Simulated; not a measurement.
**Geometry relaxation, with input and output: Cu**

The run: geometry relaxation of Cu (Fm-3m, 1 atom in the cell). Method and program: DFT, PBE, PAW with the program's default frozen-core files, scalar-relativistic, no spin polarisation.

The structure was built on a prototype by a generator; it need not be a known phase. It belongs to a series of runs on one base structure; here: cell relaxed at zero pressure. Figures and captions count atoms from 1; the log counts them from 0 in places.

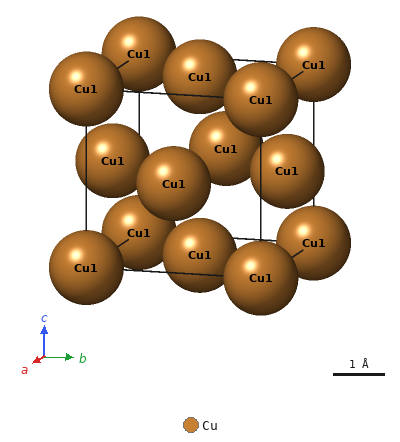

**Figure 1.** The starting structure (spheres-only view of the cell 4 times as large as that of the calculation, set on its symmetry axes, seen slightly off an axis; atoms are numbered from 1 in the order of the input).

## Input file
```yaml
crystal:
  lattice:
    - [0.0, 1.8145933008, 1.8145933008]
    - [1.8145933008, 0.0, 1.8145933008]
    - [1.8145933008, 1.8145933008, 0.0]
  atoms:
    - { symbol: Cu, position: [0.0, 0.0, 0.0] }
kpoints:
  mp_grid: { grid: [19, 19, 19] }
scf:
  occupations: { method: fermi_dirac, width: 0.05 }
hamiltonian:
  xc: pbe
  pseudopotentials: { kind: paw }
output:
  forces: true
  stress: true
relax:
  f_tol: 0.005
  max_steps: 40
  cell: {}
```

Command:
```bash
dft run input.yaml --threads 1 --pin off --max-ram 3584MiB --backend cpu --events-out ev --progress --plain --runs-dir out
```

## Output
```
Engine: dft, aarch64-unknown-linux-gnu
Pseudopotentials: kind: paw
Pseudopotential: Cu, paw, valence charge 19, recommended cutoff 420 eV (normal), Cu.paw
Functional definition: PBE
  parameter kappa = 0.804
  parameter beta = 0.06672455060314922
  exchange = pbe_x(kappa = kappa, mu = beta*pi^2/3)
  correlation = pbe_c(beta = beta)
Crystal: 1 atoms, lattice volume = 11.950 Å³
Basis set: ecut = 420 eV, 259 PW (Γ), exchange–correlation on 36×36×36 points (8 copies of the dense FFT grid, shifted against one another)
Bands: 14, of which v1, the nominal top of the filled ones, is band 10 counted from 1 (9 counted from 0)
Symmetry: 48 space group operations
Space group: Fm-3m (ITA 225), of the structure as read, at distance tolerance 2.3e-5 Å
k-points: 220 of 6859
Non-local potential: Cu, projectors of the file, l = 0: 3, l = 1: 2, l = 2: 3, l = 3: 1
PAW form: soft (Blöchl's): semilocal exchange-correlation on the pseudo side does not see the compensation charge
PAW one-centre angular grid: Cu, 590 points (default); XC on 64 Gauss nodes
Initial density: superposition of atomic densities (neutral atoms: chi_scale 0, normalization atom), corrected by the library's trained network
Initial wavefunctions: pseudopotential atomic-orbital guess
Functional: x = pbe(κ = 0.804, μ = 0.2195149727645171), c = pbe(β = 0.06672455060314922)
SCF iter   1: F=—  HF=-6625.173925 eV  |F-HF|=—  |Δ(HF+E_count)|=         —  Δρ=7.65e-4  dr2=1.69e-5  ethr=1.77e-3  ⟨swp⟩=5.7  Hψ=15569  notcnv=0
preconditioner: auto → none  [metal: Δε(μ)=0.021 eV  Ē_g=16.893 eV  σ=0.050 eV  W_gap=0.10  n_scr=0 (ndim 8)  ℏωp=35.6 eV  f_vac=0.000  D(μ)=0.40/eV (n_scr^D=0)]
SCF iter   2: F=—  HF=-6625.174049 eV  |F-HF|=—  |Δ(HF+E_count)|=   1.25e-4  Δρ=3.72e-4  dr2=3.72e-6  ethr=8.92e-8  ⟨swp⟩=3.1  Hψ=7989  notcnv=0
SCF iter   3: F=—  HF=-6625.174060 eV  |F-HF|=—  |Δ(HF+E_count)|=   1.05e-5  Δρ=1.77e-4  dr2=7.21e-7  ethr=1.96e-8  ⟨swp⟩=2.0  Hψ=4176  notcnv=0
iter 4 did not close the SCF: its close was put off for the readings that it lacked (scf_convergence_deferred on its scf_iter line)
SCF iter   4: F=-6625.174063 eV  HF=-6625.174063 eV  |F-HF|=3.21e-9  |Δ(HF+E_count)|=   3.33e-6  Δρ=3.72e-6  dr2=3.35e-10  ethr=3.80e-9  ⟨swp⟩=2.0  Hψ=4040  notcnv=0
iter 5 did not close the SCF: its close was put off for the readings that it lacked (scf_convergence_deferred on its scf_iter line)
SCF iter   5: F=-6625.174063 eV  HF=-6625.174063 eV  |F-HF|=7.20e-10  |Δ(HF+E_count)|=  3.82e-10  Δρ=1.79e-6  dr2=6.62e-11  ethr=1.76e-12  ⟨swp⟩=2.0  Hψ=5133  notcnv=0
SCF iter   6: F=-6625.174063 eV  HF=-6625.174063 eV  |F-HF|=6.37e-12  |Δ(HF+E_count)|=  1.82e-12  Δρ=9.51e-8  dr2=3.08e-13  ethr=1.00e-12  ⟨swp⟩=1.1  Hψ=9162  notcnv=0
SCF 1 converged in 6 iterations: F = -6625.174063 eV  dr2 = 3.08e-13
  greatest PAW one-centre occupation: 1.000 electrons in one spin orbital (limit 2), on the Cu atom at site 0 (counted from 0), in its partial waves of l = 0
relax step   1: F+E_penalty+E_count = -6625.17406325 eV  Δ(F+E_penalty+E_count) = +0.000e0 eV  max|allowed force component| = 0.000e0 eV/Å  Δτ_max = 0.0000 Å  P = -0.031 GPa  Ω = 11.950 Å³  (6 SCF iters, dr2 threshold 1.00e-7 eV, accepted)
Initial density: handed on by an earlier stage of this run
Initial wavefunctions: pseudopotential atomic-orbital guess (no wavefunctions were taken with the density)
iter 1 solved again at ethr=1.76e-10 eV; its pass at ethr=3.10e-3 eV (dr2=3.34e-8 eV) is discarded
SCF iter   1: F=—  HF=-6625.174064 eV  |F-HF|=—  |Δ(HF+E_count)|=         —  Δρ=4.13e-7  dr2=1.06e-11  ethr=1.76e-10  ⟨swp⟩=4.1  Hψ=26951  notcnv=0
preconditioner: auto → none  [metal: Δε(μ)=0.022 eV  Ē_g=16.895 eV  σ=0.050 eV  W_gap=0.11  n_scr=0 (ndim 8)  ℏωp=35.6 eV  f_vac=0.000  D(μ)=0.40/eV (n_scr^D=0)]
SCF iter   2: F=—  HF=-6625.174063 eV  |F-HF|=—  |Δ(HF+E_count)|=   8.54e-7  Δρ=4.68e-7  dr2=1.44e-11  ethr=1.00e-12  ⟨swp⟩=2.4  Hψ=4519  notcnv=0
iter 3 did not close the SCF: its close was put off for the readings that it lacked (scf_convergence_deferred on its scf_iter line)
SCF iter   3: F=-6625.174063 eV  HF=-6625.174063 eV  |F-HF|=1.82e-12  |Δ(HF+E_count)|=  3.64e-12  Δρ=1.58e-7  dr2=1.65e-12  ethr=1.00e-12  ⟨swp⟩=1.0  Hψ=3080  notcnv=0
iter 4 did not close the SCF: its close was put off for the readings that it lacked (scf_convergence_deferred on its scf_iter line)
SCF iter   4: F=-6625.174063 eV  HF=-6625.174063 eV  |F-HF|=2.73e-12  |Δ(HF+E_count)|=    0.00e0  Δρ=1.53e-7  dr2=1.57e-12  ethr=1.00e-12  ⟨swp⟩=1.0  Hψ=3080  notcnv=0
iter 5 did not close the SCF: its close was put off for the readings that it lacked (scf_convergence_deferred on its scf_iter line)
SCF iter   5: F=-6625.174063 eV  HF=-6625.174063 eV  |F-HF|=9.09e-13  |Δ(HF+E_count)|=    0.00e0  Δρ=7.67e-8  dr2=3.93e-13  ethr=1.00e-12  ⟨swp⟩=1.0  Hψ=3080  notcnv=0
iter 6 did not close the SCF: its close was put off for the readings that it lacked (scf_convergence_deferred on its scf_iter line)
SCF iter   6: F=-6625.174063 eV  HF=-6625.174063 eV  |F-HF|=9.09e-13  |Δ(HF+E_count)|=    0.00e0  Δρ=2.29e-8  dr2=3.54e-14  ethr=1.00e-12  ⟨swp⟩=1.0  Hψ=3080  notcnv=0
SCF iter   7: F=-6625.174063 eV  HF=-6625.174063 eV  |F-HF|=9.09e-13  |Δ(HF+E_count)|=  1.82e-12  Δρ=3.60e-9  dr2=9.03e-16  ethr=1.00e-12  ⟨swp⟩=2.3  Hψ=9190  notcnv=0
SCF 2 converged in 7 iterations: F = -6625.174063 eV  dr2 = 9.03e-16
relax step   2: F+E_penalty+E_count = -6625.17406325 eV  Δ(F+E_penalty+E_count) = -3.638e-12 eV  max|allowed force component| = 0.000e0 eV/Å  Δτ_max = 0.0000 Å  P = -0.031 GPa  Ω = 11.950 Å³  stress off target by 3.11e-2 GPa  SCF on the basis re-selected at this cell (its energy is not comparable with the rows above)  (7 SCF iters)
```

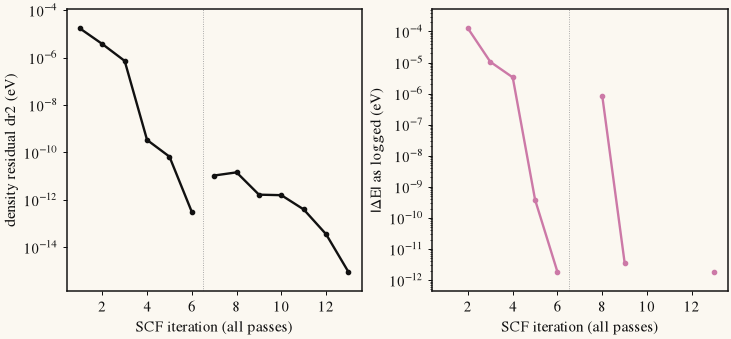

**Figure 2.** Convergence of the self-consistent field: density residual dr2 and size of the energy change against the SCF iteration. The dotted lines part the SCF passes of the relaxation: geometry steps, rejected trials and re-solves on a re-selected basis. The passes take 6 and 7 iterations.

```
basis re-selected at this cell: Δ(F+E_penalty+E_count) = -3.638e-12 eV, ΔP = -0.000 GPa vs the last step (what re-selecting the basis moved, of the pressure what is left beyond the Pulay correction that the steps carried, after the strain that the cell walked since its last selection, with what the two solves' SCF thresholds leave and, on support functions, any second-order correction that the steps lacked; it is no measure of the basis error at this ecutwfc). This SCF's stress stands 3.11e-2 GPa from its target on what of the cell is left free (relax.cell.stress_tol is 5.00e-2 GPa) and its largest allowed force component is 0.00e0 eV/Å (relax.f_tol is 5.00e-3 eV/Å): within both
SCF converged after 7 iterations
Free energy (F): -6625.174063 eV
Harris-Foulkes:  -6625.174063 eV  (|F-HF|=9.09e-13)
Internal energy: -6625.170862 eV  (E = F + TS)
E sigma→0 (E₀):  -6625.172463 eV
Entropy (-TS):   -0.003201 eV (-3.201 meV/atom)
Fermi energy:    16.572062 eV
--- Per-component energies (eV) ---
  E_band       = -363.624713
  E_kinetic    = 299.783550
  E_local      = -4071.774051  (includes V_loc(G=0)·N_el)
  E_nonlocal   = 389.823490
  E_hartree    = 1792.948918
  E_xc         = -89.491258
  E_vxc        = -115.481984  (∫ρ·V_xc dr)
  E_paw        = -1662.893996  (= ΣΔE_a)
  E_vpaw       = -451.873795  (= ΣTr[D̂ρ^β])
  E_aug_tail   = 0.000243  (compensation charges beyond the density's cutoff)
  E_ewald      = -3283.567758
  E_smearing   = -0.003201  (= −TS)
  E_closure    = -0.000000  (closes the sum)
  Σ components = -6625.174063   (vs F -6625.174063, Δ=0.00e0)
--- Forces (eV/Å), atoms counted from 1 ---
  atom   1  Cu    -0.00000000     0.00000000     0.00000000
  max |Σ_I F_I| component: 8.63e-32 eV/Å
--- Stress (GPa, compression-positive) ---
       -0.031088       0.000000      -0.000000
        0.000000      -0.031088      -0.000000
       -0.000000       0.000000      -0.031088
  P = ⅓ Tr σ = -0.0311 GPa (-0.311 kbar)
--- Relaxed structure (1 steps of the walk, 1 accepted, 1 SCFs on fresh bases) ---
  F+E_penalty+E_count = -6625.17406325 eV   max|allowed force component| = 0.000e0 eV/Å   (the final SCF, on the basis selected at the relaxed cell)
  cell:  # Å, volume = 11.9500 Å³
    - [0.0, 1.8145933008, 1.8145933008]
    - [1.8145933008, 0.0, 1.8145933008]
    - [1.8145933008, 1.8145933008, 0.0]
  atoms:
    - { symbol: Cu, position: [0.0, 0.0, 0.0] }
```

## Trajectory as extended XYZ (Å, eV, eV/Å), 2 frames, from step=1 to step=2
```
1
Lattice="0.0000 1.8146 1.8146 1.8146 0.0000 1.8146 1.8146 1.8146 0.0000" Properties=species:S:1:pos:R:3:forces:R:3 step=1 energy=-6625.17406 pressure_GPa=-0.03
Cu    0.0000    0.0000    0.0000    0.0000   0.0000   0.0000
1
Lattice="0.0000 1.8146 1.8146 1.8146 0.0000 1.8146 1.8146 1.8146 0.0000" Properties=species:S:1:pos:R:3:forces:R:3 step=2 energy=-6625.17406 pressure_GPa=-0.03
Cu    0.0000    0.0000    0.0000    0.0000   0.0000   0.0000
```

## Results in brief

| quantity | value |
| --- | --- |
| outcome | converged |
| space group (tolerance 0.01 Å) | Fm-3m (225) |
| electrons treated | 19 |
| free energy | −6625.1741 eV |
| Fermi energy | 16.572 eV |
| pressure | −0.03 GPa |
| final volume | 11.95 Å³ |
| largest force (length of the vector) at the end | under 0.001 eV/Å |
| final cell | a = 2.566 Å, b = 2.566 Å, c = 2.566 Å, α = 60.00°, β = 60.00°, γ = 60.00° |
| hardware | 1 thread of Arm Neoverse V1, 24 GiB of memory available, shared host |
| wall time | 4.8 s |
| peak memory | 0.31 GiB |
